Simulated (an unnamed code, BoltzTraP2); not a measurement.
# Band extrema and thermoelectric coefficients of Ca3CO (invented, antiperovskite type)

How do electrons and holes move in Ca3CO (invented, antiperovskite type)? Find the band edges, their curvature and the transport coefficients against doping.

Program: the unnamed code. Level of theory: DFT PBEsol, scalar-relativistic, plane waves, PAW. Results are calculated unless marked as measured.

### 1. Set-up

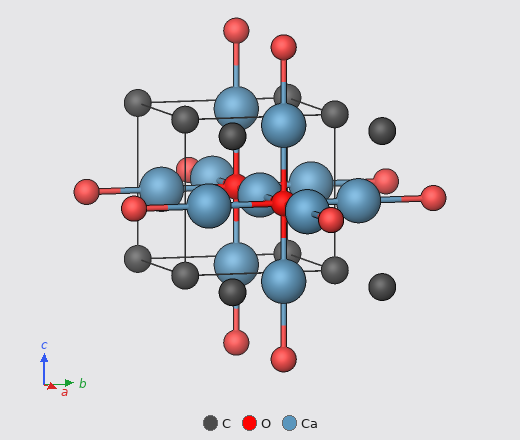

The starting structure, seen slightly off an axis (carbon dark grey, oxygen red, calcium blue). 2×1×1 cells are drawn. Some periodic images of atoms are drawn too.

As a file:

```cif
data_structure
_symmetry_space_group_name_H-M 'Pm-3m'
_symmetry_Int_Tables_number 221
_cell_length_a 4.7040
_cell_length_b 4.7040
_cell_length_c 4.7040
_cell_angle_alpha 90.000
_cell_angle_beta 90.000
_cell_angle_gamma 90.000
_cell_volume 104.09
loop_
_atom_site_label
_atom_site_type_symbol
_atom_site_symmetry_multiplicity
_atom_site_Wyckoff_symbol
_atom_site_fract_x
_atom_site_fract_y
_atom_site_fract_z
_atom_site_occupancy
C1 C 1 a 0.00000 0.00000 0.00000 1
O1 O 1 b 0.50000 0.50000 0.50000 1
Ca1 Ca 3 c 0.50000 0.50000 0.00000 1
```

### 2. A first look on a coarse mesh

A coarse mesh with broad smearing shows cheaply whether there is a gap and how far the cell is from rest. The later settings follow from it.

The input, input.yaml:

```yaml
crystal:
  lattice:
    - [4.704, 0.0, 0.0]
    - [0.0, 4.704, 0.0]
    - [0.0, 0.0, 4.704]
  atoms:
    - { symbol: C, position: [0.0, 0.0, 0.0] }
    - { symbol: O, position: [0.5, 0.5, 0.5] }
    - { symbol: Ca, position: [0.5, 0.5, 0.0] }
    - { symbol: Ca, position: [0.5, 0.0, 0.5] }
    - { symbol: Ca, position: [0.0, 0.5, 0.5] }
kpoints:
  mp_grid: { grid: [4, 4, 4] }
hamiltonian:
  xc: pbesol
scf:
  occupations: { method: gaussian, width: 0.1 }
output:
  forces: true
  stress: true
  eigenvalues: true
```

On the command line:

```bash
> dft run input.yaml --threads 4 --pin off --max-ram 9216MiB --backend cpu --events-out ev --progress --plain --runs-dir out
```

Numbers of over 12 decimals in the logs are rounded to 6 here.

What it wrote:

```text
Engine: dft, aarch64-unknown-linux-gnu
Pseudopotentials: kind: paw
Pseudopotential: C, paw, valence charge 4, recommended cutoff 420 eV (normal), C.paw
Pseudopotential: O, paw, valence charge 6, recommended cutoff 420 eV (normal), O.paw
Pseudopotential: Ca, paw, valence charge 10, recommended cutoff 420 eV (normal), Ca.paw
Functional definition: PBEsol
  exchange = pbesol_x
  correlation = pbesol_c
Crystal: 5 atoms, lattice volume = 104.088 Å³
Basis set: ecut = 420 eV, 2007 PW (Γ), exchange–correlation on 64×64×64 points (8 copies of the dense FFT grid, shifted against one another)
Bands: 25, of which v1, the nominal top of the filled ones, is band 20 counted from 1 (19 counted from 0)
Symmetry: 48 space group operations
Space group: Pm-3m (ITA 221), of the structure as read, at distance tolerance 4.7e-5 Å
k-points: 10 of 64
Non-local potential: C, projectors of the file, l = 0: 2, l = 1: 2, l = 2: 1
Non-local potential: O, projectors of the file, l = 0: 2, l = 1: 2, l = 2: 1
Non-local potential: Ca, projectors of the file, l = 0: 3, l = 1: 2, l = 2: 2
PAW form: soft (Blöchl's): semilocal exchange-correlation on the pseudo side does not see the compensation charge
PAW frozen core: C, regenerated for the run's functional, and the local potential with it (the file was generated under x = pbe(κ = 0.804, μ = 0.219515), c = pbe(β = 0.066725))
PAW frozen core: O, regenerated for the run's functional, and the local potential with it (the file was generated under x = pbe(κ = 0.804, μ = 0.219515), c = pbe(β = 0.066725))
PAW frozen core: Ca, regenerated for the run's functional, and the local potential with it (the file was generated under x = pbe(κ = 0.804, μ = 0.219515), c = pbe(β = 0.066725))
PAW one-centre angular grid: C, 110 points (default); XC on 64 Gauss nodes
PAW one-centre angular grid: O, 110 points (default); XC on 64 Gauss nodes
PAW one-centre angular grid: Ca, 110 points (default); XC on 64 Gauss nodes
Initial density: superposition of atomic densities (neutral atoms: chi_scale 0, normalization atom), corrected by the library's trained network
Initial wavefunctions: pseudopotential atomic-orbital guess
Functional: x = pbesol(κ = 0.804, μ = 0.123457), c = pbesol(β = 0.046)
SCF iter   1: F=—  HF=-6189.276919 eV  |F-HF|=—  |Δ(HF+E_count)|=         —  Δρ=8.29e-3  dr2=7.19e-2  ethr=1.77e-3  ⟨swp⟩=7.7  Hψ=1220  notcnv=0
preconditioner: auto → Resta (q_TF=auto, 2.326 Å⁻¹)  ε∞=7.0  [insulator: Δε(μ)=0.296 eV  Ē_g=5.555 eV  σ=0.100 eV  W_gap=0.67  n_scr=26 (ndim 8)  ℏωp=13.6 eV  f_vac=0.000  D(μ)=0.48/eV (n_scr^D=0)  ε∞_Penn≈7.0]
SCF iter   2: F=—  HF=-6189.260783 eV  |F-HF|=—  |Δ(HF+E_count)|=   1.61e-2  Δρ=2.55e-3  dr2=4.67e-3  ethr=1.80e-4  ⟨swp⟩=2.0  Hψ=431  notcnv=0
SCF iter   3: F=—  HF=-6189.259944 eV  |F-HF|=—  |Δ(HF+E_count)|=   8.39e-4  Δρ=1.08e-3  dr2=1.26e-3  ethr=1.17e-5  ⟨swp⟩=2.0  Hψ=315  notcnv=0
SCF iter   4: F=—  HF=-6189.259859 eV  |F-HF|=—  |Δ(HF+E_count)|=   8.43e-5  Δρ=4.02e-4  dr2=1.57e-4  ethr=3.14e-6  ⟨swp⟩=2.9  Hψ=429  notcnv=0
SCF iter   5: F=—  HF=-6189.259872 eV  |F-HF|=—  |Δ(HF+E_count)|=   1.25e-5  Δρ=1.97e-4  dr2=8.34e-5  ethr=3.92e-7  ⟨swp⟩=3.0  Hψ=444  notcnv=0
SCF iter   6: F=—  HF=-6189.259706 eV  |F-HF|=—  |Δ(HF+E_count)|=   1.66e-4  Δρ=3.49e-5  dr2=2.14e-6  ethr=2.08e-7  ⟨swp⟩=2.0  Hψ=306  notcnv=0
SCF iter   7: F=—  HF=-6189.259706 eV  |F-HF|=—  |Δ(HF+E_count)|=   3.19e-8  Δρ=1.26e-5  dr2=2.12e-7  ethr=5.35e-9  ⟨swp⟩=2.0  Hψ=308  notcnv=0
SCF iter   8: F=-6189.259706 eV  HF=-6189.259706 eV  |F-HF|=1.06e-9  |Δ(HF+E_count)|=   4.24e-8  Δρ=1.97e-6  dr2=5.89e-9  ethr=2.50e-10  ⟨swp⟩=7.3  Hψ=1009  notcnv=0
SCF 1 converged in 8 iterations: F = -6189.259706 eV  dr2 = 5.89e-9
  greatest PAW one-centre occupation: 0.996 electrons in one spin orbital (limit 2), on the Ca atom at site 4 (counted from 0), in its partial waves of l = 0
SCF converged after 8 iterations
Free energy (F): -6189.259706 eV
Harris-Foulkes:  -6189.259706 eV  (|F-HF|=1.06e-9)
Internal energy: -6189.257295 eV  (E = F + TS)
E sigma→0 (E₀):  -6189.258500 eV
Entropy (-TS):   -0.002411 eV (-0.482 meV/atom)
Fermi energy:    7.545339 eV
--- Per-component energies (eV) ---
  E_band       = -445.338768
  E_kinetic    = 1083.332941
  E_local      = -2839.502029  (includes V_loc(G=0)·N_el)
  E_nonlocal   = 268.432284
  E_hartree    = 968.085566
  E_xc         = -524.470070
  E_vxc        = -659.124008  (∫ρ·V_xc dr)
  E_paw        = -2756.208948  (= ΣΔE_a)
  E_vpaw       = -234.649823  (= ΣTr[D̂ρ^β])
  E_aug_tail   = 0.002417  (compensation charges beyond the density's cutoff)
  E_ewald      = -2389.342229
  E_core_change = 0.412771  (= ΣΔE_core)
  E_smearing   = -0.002411  (= −TS)
  E_closure    = -0.000000  (closes the sum)
  Σ components = -6189.259706   (vs F -6189.259706, Δ=0.00e0)
--- Forces (eV/Å), atoms counted from 1 ---
  atom   1  C     -0.00000000    -0.00000000     0.00000000
  atom   2  O      0.00000000    -0.00000000     0.00000000
  atom   3  Ca     0.00000000    -0.00000000     0.00000000
  atom   4  Ca    -0.00000000    -0.00000000     0.00000000
  atom   5  Ca     0.00000000    -0.00000000     0.00000000
  max |Σ_I F_I| component: 6.90e-29 eV/Å
--- Stress (GPa, compression-positive) ---
       -7.554958       0.000000       0.000000
        0.000000      -7.554958       0.000000
        0.000000       0.000000      -7.554958
  P = ⅓ Tr σ = -7.5550 GPa (-75.550 kbar)
--- Band table (eV; the first three rows and the last of 10) ---
  k-point 0: bands = [... 16 lower, 2.9844, 7.2630, 7.5149, 7.5149, 7.5149, 7.8725, 7.8725, 8.1811, ... 1 higher]
  k-point 1: bands = [... 16 lower, 2.9132, 5.7799, 7.0915, 7.0915, 8.0409, 8.3318, 8.3417, 9.0598, ... 1 higher]
  k-point 2: bands = [... 16 lower, 2.8457, 5.0731, 6.8741, 6.8741, 8.5431, 8.7742, 9.0309, 9.9164, ... 1 higher]
  k-point 9: bands = [... 16 lower, 1.6101, 6.5044, 6.5044, 6.5044, 8.8685, 8.8685, 8.8685, 9.5905, ... 1 higher]
```

The job ended after 0.59 s (4 threads of Arm Neoverse V2, shared host; peak memory 0.34 GiB; 1.9 s of CPU time).

Reading the cycles: dr2 is the Hartree energy of the density residual (eV), the measure of convergence; HF is the Harris–Foulkes estimate of the energy, which meets the free energy F at convergence.

This step gave:

```
free energy                  : -6189.2597 eV
energy at zero smearing      : -6189.2585 eV
smearing term TS             : 0.002411 eV
pressure                     : -7.555 GPa
energy per atom              : -1237.8517 eV
volume per atom              : 20.82 Å³
gap on the ground-state mesh : 0 eV
```

The cell starts stretched (-7.6 GPa), and the mesh shows no gap.

### 3. Relaxing the structure, smearing width 0.1 eV

Band edges move by tens of meV for each per cent of volume, so cell and ions are relaxed before anything is read from the bands.

Changes to input.yaml since step 2:

```diff
@@ -12,3 +12,3 @@
 kpoints:
-  mp_grid: { grid: [4, 4, 4] }
+  mp_grid: { grid: [8, 8, 8] }
 hamiltonian:
@@ -21 +21,6 @@
   eigenvalues: true
+relax:
+  adjacent_minimum: "off"
+  f_tol: 0.005
+  max_steps: 80
+  cell: { stress_tol: 0.05 }
```

What it wrote:

```text
[...]
Crystal: 5 atoms, lattice volume = 104.088 Å³
Basis set: ecut = 420 eV, 2007 PW (Γ), exchange–correlation on 64×64×64 points (8 copies of the dense FFT grid, shifted against one another)
Bands: 25, of which v1, the nominal top of the filled ones, is band 20 counted from 1 (19 counted from 0)
Symmetry: 48 space group operations
[...]
k-points: 35 of 512
[...]
SCF iter   1: F=—  HF=-6189.309928 eV  |F-HF|=—  |Δ(HF+E_count)|=         —  Δρ=8.46e-3  dr2=8.03e-2  ethr=1.77e-3  ⟨swp⟩=8.0  Hψ=4410  notcnv=0
[...]
SCF iter   8: F=-6189.291359 eV  HF=-6189.291359 eV  |F-HF|=1.38e-9  |Δ(HF+E_count)|=   3.46e-8  Δρ=1.54e-6  dr2=3.67e-9  ethr=2.50e-10  ⟨swp⟩=8.1  Hψ=3297  notcnv=0
SCF 1 converged in 8 iterations: F = -6189.291359 eV  dr2 = 3.67e-9
[...]
relax step   1: F+E_penalty+E_count = -6189.29135877 eV  Δ(F+E_penalty+E_count) = +0.000e0 eV  max|allowed force component| = 4.387e-29 eV/Å  Δτ_max = 0.0000 Å  P = -7.619 GPa  Ω = 104.088 Å³  (8 SCF iters, dr2 threshold 1.00e-7 eV, accepted)
Crystal: 5 atoms, lattice volume = 89.595 Å³
Basis set: ecut = 420 eV, 1743 PW (Γ), exchange–correlation on 64×64×64 points (8 copies of the dense FFT grid, shifted against one another)
[...]
iter 1 solved again at ethr=3.80e-5 eV; its pass at ethr=3.10e-3 eV (dr2=1.52e-2 eV) is discarded
[...]
SCF iter   7: F=-6189.700795 eV  HF=-6189.700795 eV  |F-HF|=4.25e-9  |Δ(HF+E_count)|=   2.36e-7  Δρ=5.31e-6  dr2=2.25e-8  ethr=1.25e-9  ⟨swp⟩=2.1  Hψ=2835  notcnv=0
SCF 2 converged in 7 iterations: F = -6189.700795 eV  dr2 = 2.25e-8
relax step   2: F+E_penalty+E_count = -6189.70079543 eV  Δ(F+E_penalty+E_count) = -4.094e-1 eV  max|allowed force component| = 5.128e-30 eV/Å  Δτ_max = 0.0000 Å  P = -0.018 GPa  Ω = 89.595 Å³  energy of the carried Pulay correction = +1.583e-2 eV  (7 SCF iters, dr2 threshold 5.00e-7 eV, accepted)
Basis set: ecut = 420 eV, 1743 PW (Γ), exchange–correlation on 60×60×60 points (8 copies of the dense FFT grid, shifted against one another)
[...]
SCF iter   7: F=-6189.693533 eV  HF=-6189.693533 eV  |F-HF|=3.64e-12  |Δ(HF+E_count)|=  1.18e-11  Δρ=6.99e-8  dr2=8.81e-12  ethr=1.00e-12  ⟨swp⟩=4.0  Hψ=2807  notcnv=0
SCF 3 converged in 7 iterations: F = -6189.693533 eV  dr2 = 8.81e-12
[...]
relax step   3: F+E_penalty+E_count = -6189.69353340 eV  Δ(F+E_penalty+E_count) = +7.262e-3 eV  max|allowed force component| = 2.243e-29 eV/Å  Δτ_max = 0.0000 Å  P = -0.181 GPa  Ω = 89.595 Å³  stress off target by 1.81e-1 GPa  SCF on the basis re-selected at this cell (its energy is not comparable with the rows above)  (7 SCF iters)
[...]
relax step   4: F+E_penalty+E_count = -6189.69399498 eV  Δ(F+E_penalty+E_count) = -4.616e-4 eV  max|allowed force component| = 1.588e-29 eV/Å  Δτ_max = 0.0000 Å  P = +0.056 GPa  Ω = 89.299 Å³  energy of the carried Pulay correction = +3.452e-4 eV  (4 SCF iters, dr2 threshold 8.17e-8 eV, accepted)
[...]
relax step   5: F+E_penalty+E_count = -6189.69392609 eV  Δ(F+E_penalty+E_count) = +6.889e-5 eV  max|allowed force component| = 8.875e-30 eV/Å  Δτ_max = 0.0000 Å  P = -0.000 GPa  Ω = 89.369 Å³  energy of the carried Pulay correction = +2.643e-4 eV  (5 SCF iters, dr2 threshold 7.75e-9 eV, accepted)
[...]
SCF iter   1: F=—  HF=-6189.693480 eV  |F-HF|=—  |Δ(HF+E_count)|=         —  Δρ=2.02e-5  dr2=1.51e-7  ethr=8.64e-7  ⟨swp⟩=2.9  Hψ=6567  notcnv=0
eigensolver tolerance schedule: the retry pair's looser diagonalisation over-reported the residual by 2291.20 of it (diagonalisation noise at 1.77 of the residual, at the tolerance the schedule requests for it); recorded, not acted on — ethr = c·dr2/N_el stays at c = 1.0e-1
SCF iter   2: F=—  HF=-6189.693695 eV  |F-HF|=—  |Δ(HF+E_count)|=   2.16e-4  Δρ=1.37e-5  dr2=1.28e-7  ethr=3.77e-10  ⟨swp⟩=2.9  Hψ=1795  notcnv=0
[...]
SCF iter   7: F=-6189.693695 eV  HF=-6189.693695 eV  |F-HF|=1.36e-11  |Δ(HF+E_count)|=  5.37e-11  Δρ=3.27e-7  dr2=4.92e-11  ethr=1.00e-12  ⟨swp⟩=3.0  Hψ=2882  notcnv=0
SCF 6 converged in 7 iterations: F = -6189.693695 eV  dr2 = 4.92e-11
relax step   6: F+E_penalty+E_count = -6189.69369526 eV  Δ(F+E_penalty+E_count) = +2.308e-4 eV  max|allowed force component| = 8.500e-30 eV/Å  Δτ_max = 0.0000 Å  P = -0.004 GPa  Ω = 89.369 Å³  stress off target by 3.74e-3 GPa  SCF on the basis re-selected at this cell (its energy is not comparable with the rows above)  (7 SCF iters)
[...]
SCF converged after 7 iterations
Free energy (F): -6189.693695 eV
[...]
Internal energy: -6189.693634 eV  (E = F + TS)
E sigma→0 (E₀):  -6189.693665 eV
Entropy (-TS):   -0.000061 eV (-0.012 meV/atom)
Fermi energy:    9.201176 eV
[...]
--- Stress (GPa, compression-positive) ---
       -0.003738      -0.000000      -0.000000
       -0.000000      -0.003738       0.000000
       -0.000000       0.000000      -0.003738
  P = ⅓ Tr σ = -0.0037 GPa (-0.037 kbar)
--- Band table (eV; the first three rows and the last of 35) ---
  k-point 0: bands = [... 16 lower, 4.3977, 9.0477, 9.0477, 9.0477, 9.3431, 9.3431, 9.5649, 9.5649, ... 1 higher]
  k-point 1: bands = [... 16 lower, 4.3675, 8.1414, 8.7962, 8.7962, 9.4843, 9.5858, 9.6155, 9.9550, ... 1 higher]
  k-point 2: bands = [... 16 lower, 4.2979, 7.2344, 8.5021, 8.5021, 9.7497, 9.8773, 9.9887, 10.6563, ... 1 higher]
  k-point 34: bands = [... 16 lower, 2.5526, 7.9971, 7.9971, 7.9971, 10.6224, 10.6224, 10.6224, 11.5012, ... 1 higher]
--- Relaxed structure (4 steps of the walk, 4 accepted, 2 SCFs on fresh bases) ---
  F+E_penalty+E_count = -6189.69369526 eV   max|allowed force component| = 8.500e-30 eV/Å   (the final SCF, on the basis selected at the relaxed cell)
  cell:  # Å, volume = 89.3689 Å³
    - [4.470906, 0, 0]
    - [0, 4.470906, 0.0]
    - [0, 0.0, 4.470906]
  atoms:
    - { symbol: C, position: [0, 0, 0] }
    - { symbol: O, position: [0.5, 0.5, 0.5] }
    - { symbol: Ca, position: [0.5, 0.5, 0] }
    - { symbol: Ca, position: [0.5, 0, 0.5] }
    - { symbol: Ca, position: [0, 0.5, 0.5] }
```

It took 7.4 s on 4 threads; peak memory 0.43 GiB; 28 s of CPU time.

The steps of the relaxation:

```csv
step,energy less that of the first step (eV),largest force component (eV/Å),pressure (GPa),volume (Å³)
1,0.0000,0.0000,-7.62,104.09
2,-0.4094,0.0000,-0.02,89.60
3*,-0.4022,0.0000,-0.18,89.60
4,-0.4026,0.0000,0.06,89.30
5,-0.4026,0.0000,0.00,89.37
6*,-0.4023,0.0000,0.00,89.37
```

Relaxation steps marked * repeat the geometry before them on a plane-wave basis chosen anew for their cell, so energy and pressure can jump there.

The run keeps the 48 symmetry operations that it works with, so distortions that break them were not tested.

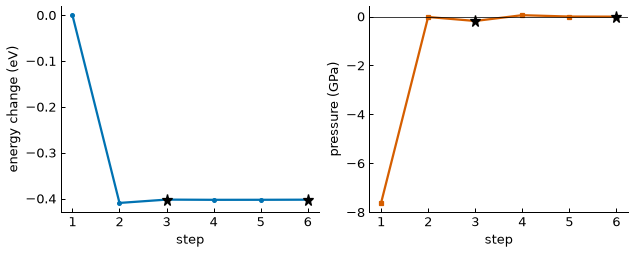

Energy and pressure along the relaxation. Stars mark steps on a basis chosen anew.

| conventional cell, symmetrised | before | after | change |
| --- | --- | --- | --- |
| a (Å) | 4.704 | 4.471 | -5.0 % |
| b (Å) | 4.704 | 4.471 | -5.0 % |
| c (Å) | 4.704 | 4.471 | -5.0 % |
| volume (Å³/atom) | 20.82 | 17.87 | -14.1 % |

Final coordinates:

```cif
data_structure
_symmetry_space_group_name_H-M 'P 1'
_symmetry_Int_Tables_number 1
_cell_length_a 4.4709
_cell_length_b 4.4709
_cell_length_c 4.4709
_cell_angle_alpha 90.000
_cell_angle_beta 90.000
_cell_angle_gamma 90.000
_cell_volume 89.37
loop_
_atom_site_label
_atom_site_type_symbol
_atom_site_fract_x
_atom_site_fract_y
_atom_site_fract_z
_atom_site_occupancy
C1 C 0.00000 0.00000 0.00000 1
O2 O 0.50000 0.50000 0.50000 1
Ca3 Ca 0.50000 0.50000 0.00000 1
Ca4 Ca 0.50000 0.00000 0.50000 1
Ca5 Ca 0.00000 0.50000 0.50000 1
```

Numbers from this step:

```yaml
free_energy: -6189.6937 eV
pressure: -0.003738 GPa
energy_per_atom: -1237.9387 eV
volume_per_atom: 17.87 Å³
vbm_k: 0, 0, 0
cbm_k: 0, 0, 0
gap_on_the_ground_state_mesh: 0.2954 eV
direct_gap_on_the_ground_state_mesh: 0.2954 eV
```

The relaxation ends with a pressure of 0.00 GPa.

### 4. Relaxing the structure, smearing width 0.01 eV

This relaxation starts from the cell in which the run before ended, with a plane-wave basis chosen for that cell.

input.yaml, the sections that differ from step 3:

```yaml
crystal:
  lattice:
    - [4.4709058279, 0.0, 0.0]
    - [0.0, 4.4709058279, 0.0]
    - [0.0, 0.0, 4.4709058279]
  atoms:
    - { symbol: C, position: [0.0, 0.0, 0.0] }
    - { symbol: O, position: [0.5, 0.5, 0.5] }
    - { symbol: Ca, position: [0.5, 0.5, 0.0] }
    - { symbol: Ca, position: [0.5, 0.0, 0.5] }
    - { symbol: Ca, position: [0.0, 0.5, 0.5] }
scf:
  occupations: { method: gaussian, width: 0.01 }
output:
  forces: true
  stress: true
  eigenvalues: true
  write_density: true
  write_potential: true
  elf: true
  volumetric_format: npy
# kpoints, hamiltonian, relax: as in step 3
```

What it wrote:

```text
[...]
Crystal: 5 atoms, lattice volume = 89.369 Å³
Basis set: ecut = 420 eV, 1743 PW (Γ), exchange–correlation on 60×60×60 points (8 copies of the dense FFT grid, shifted against one another)
Bands: 25, of which v1, the nominal top of the filled ones, is band 20 counted from 1 (19 counted from 0)
Symmetry: 48 space group operations
[...]
k-points: 35 of 512
[...]
--- Relaxed structure (1 steps of the walk, 1 accepted, 1 SCFs on fresh bases) ---
[...]
cell:  # Å, volume = 89.3689 Å³
    - [4.4709058279, 0.0, 0.0]
    - [0.0, 4.4709058279, 0.0]
    - [0.0, 0.0, 4.4709058279]
  atoms:
    - { symbol: C, position: [0.0, 0.0, 0.0] }
    - { symbol: O, position: [0.5, 0.5, 0.5] }
    - { symbol: Ca, position: [0.5, 0.5, 0.0] }
    - { symbol: Ca, position: [0.5, 0.0, 0.5] }
    - { symbol: Ca, position: [0.0, 0.5, 0.5] }
[key lines of the parts left out:]
SCF converged after 7 iterations
Free energy (F): -6189.693686 eV
Fermi energy:    9.195511 eV
P = ⅓ Tr σ = -0.0036 GPa (-0.036 kbar)
```

The job ended after 2.8 s (4 threads; peak memory 0.41 GiB).

Little changed from the start: no atom moved by 0.005 Å and no cell edge by 0.1 %.

This step gave:

* pressure: -0.003556 GPa
* gap on the ground-state mesh: 0.2953 eV
* direct gap on the ground-state mesh: 0.2953 eV

The value for the gap on the ground-state mesh stays at 0.295 eV, as in step 3 (changed since: smearing width 0.01 eV).

### 5. Tighter thresholds

The runs that follow take small differences, which need a base closer to rest than an ordinary relaxation gives.

input.yaml, the sections that differ from step 4:

```yaml
scf:
  occupations: { method: fixed }
output:
  forces: true
  stress: true
  eigenvalues: true
relax:
  adjacent_minimum: "off"
  f_tol: 0.001
  max_steps: 60
  cell: { stress_tol: 0.01 }
# crystal, kpoints, hamiltonian: as in step 4
```

What it wrote:

```text
[...]
Crystal: 5 atoms, lattice volume = 89.369 Å³
Basis set: ecut = 420 eV, 1743 PW (Γ), exchange–correlation on 60×60×60 points (8 copies of the dense FFT grid, shifted against one another)
Bands: 25, of which v1, the nominal top of the filled ones, is band 20 counted from 1 (19 counted from 0)
Symmetry: 48 space group operations
[...]
k-points: 35 of 512
[...]
--- Relaxed structure (1 steps of the walk, 1 accepted, 1 SCFs on fresh bases) ---
[...]
cell:  # Å, volume = 89.3689 Å³
    - [4.4709058279, 0.0, 0.0]
    - [0.0, 4.4709058279, 0.0]
    - [0.0, 0.0, 4.4709058279]
  atoms:
    - { symbol: C, position: [0.0, 0.0, 0.0] }
    - { symbol: O, position: [0.5, 0.5, 0.5] }
    - { symbol: Ca, position: [0.5, 0.5, 0.0] }
    - { symbol: Ca, position: [0.5, 0.0, 0.5] }
    - { symbol: Ca, position: [0.0, 0.5, 0.5] }
[key lines of the parts left out:]
SCF converged after 9 iterations
Free energy (F): -6189.693686 eV
Fermi energy:    9.047813 eV
P = ⅓ Tr σ = -0.0036 GPa (-0.036 kbar)
```

It took 2.8 s on 4 threads; peak memory 0.4 GiB.

Little changed from the start: no atom moved by 0.005 Å and no cell edge by 0.1 %.

This step gave:

* pressure: -0.003570 GPa

(Continued in part 2 of 3.)

[Launcher and loader lines and one remark on files are left out of these logs.]

[Logs are printed without paths, hosts, clocks, repeated set-up lines and the standing remarks that a program may print on its own settings, such as how far it seeks lower states.]

[Hosts, paths, dates, database ids (printed as entryN), source tags and the programs' standing remarks are cut or masked in the printed files.]
